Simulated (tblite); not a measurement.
## C$_{7}$H$_{13}$O (charge +1): frequency calculation

C$_{7}$H$_{13}$O, charge +1, SMILES C=C(OC)[C+](C)CC, computed with GFN2-xTB harmonic vibrations, gas phase (tblite 0.8.0).

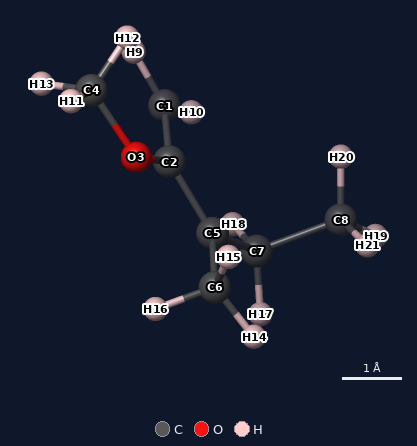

Figure 1. The input geometry (ball-and-stick view, seen at a tilt; atoms are numbered from 1 in the order of the input). Bond lengths as drawn: C–C 1.36 to 1.55 Å, C–H 1.07 to 1.10 Å and C–O 1.34 to 1.42 Å.

**Summary**

| quantity | value |
| --- | --- |
| outcome | converged |
| total energy | −685.6065 eV |
| zero-point energy | 112.9360 kcal/mol |
| hardware | 1 CPU thread, shared host |
| wall time | 0.84 s |
| peak memory | 0.2 GiB |

**Input**
```
{"job": {"kind": "ir", "xc": "GFN2-xTB", "basis": "xTB"}, "charge": 1, "multiplicity": 1}
C      0.922588     0.723559     1.423856
C      0.768106     0.040299     0.255428
O      1.720779    -0.111215    -0.677167
C      3.004720     0.453114    -0.463030
C     -0.472627    -0.595942    -0.109894
C     -0.518805    -1.262151    -1.398255
C     -1.682493    -0.532465     0.707102
C     -2.482463     0.715006     0.241455
H      1.844719     1.218901     1.673986
H      0.132152     0.803643     2.145770
H      3.585928     0.185986    -1.342744
H      2.949972     1.540940    -0.380497
H      3.477412     0.032253     0.427103
H     -1.509544    -1.617335    -1.665597
H     -0.091164    -0.629409    -2.182254
H      0.176420    -2.111122    -1.372377
H     -2.305922    -1.409504     0.526200
H     -1.486547    -0.440790     1.773043
H     -3.417391     0.740408     0.793495
H     -1.926428     1.625905     0.443098
H     -2.707252     0.663806    -0.819664
```

The first line tells a small driver script what to run in tblite; the rest is the geometry in Å.

Launch command:
```bash
OMP_NUM_THREADS=1 python <driver script> task.json out
```

**The program's output**
```
mode    cm-1     km/mol
  1      46.8      1.29
  2      70.5      0.14
  3     132.3      6.87
  4     148.5     19.98
  5     190.5      4.11
  6     196.9      0.27
  7     233.6      0.89
  8     238.1      0.74
  9     349.8      1.33
 10     369.4      2.31
 11     398.7      0.74
 12     455.4      2.33
 13     521.6      1.71
 14     593.1      1.57
 15     622.7      5.29
 16     787.4      3.39
 17     841.6      3.63
 18     860.8     14.54
 19     898.5     45.86
 20     914.1     13.36
 21     946.4     14.85
 22     994.1     50.82
 23    1009.1     84.79
 24    1027.9     12.78
 25    1055.5     46.47
 26    1109.0      1.53
 27    1147.2     16.39
 28    1161.6     38.07
 29    1208.6     97.05
 30    1232.3     89.36
 31    1272.8    222.21
 32    1314.9     65.44
 33    1345.8     35.09
 34    1349.1     44.72
 35    1385.0     47.19
 36    1398.0     25.03
 37    1400.8    111.15
 38    1436.1     26.60
 39    1454.6     17.18
 40    1458.0     10.65
 41    1460.9     10.40
 42    1469.1     12.36
 43    1480.4      9.45
 44    1542.5    313.89
 45    2913.8     34.06
 46    2974.7     28.43
 47    2975.3     21.73
 48    2979.1      9.66
 49    2993.2      1.00
 50    3028.7      1.25
 51    3048.7      0.19
 52    3058.6      1.62
 53    3062.8      5.96
 54    3066.2      6.83
 55    3068.1      0.66
 56    3131.6     22.28
 57    3169.5      1.51
ZPE 472.526  H(298)-E 502.393  G(298)-E 381.955 kJ/mol  S 403.95 J/(mol K)
```

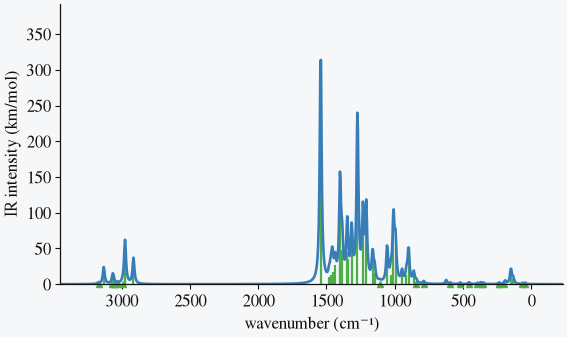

Figure 2. Harmonic infrared spectrum, unscaled: sticks (degenerate modes added up, dark ones marked on the axis) with a Lorentzian envelope of 16 cm⁻¹ full width, scaled to the tallest stick. 57 modes from 47 to 3170 cm⁻¹, none imaginary. The strongest line is at 1542 cm⁻¹ (314 km/mol).

Hardware: one thread of Arm Neoverse V1. The machine was shared with other jobs.
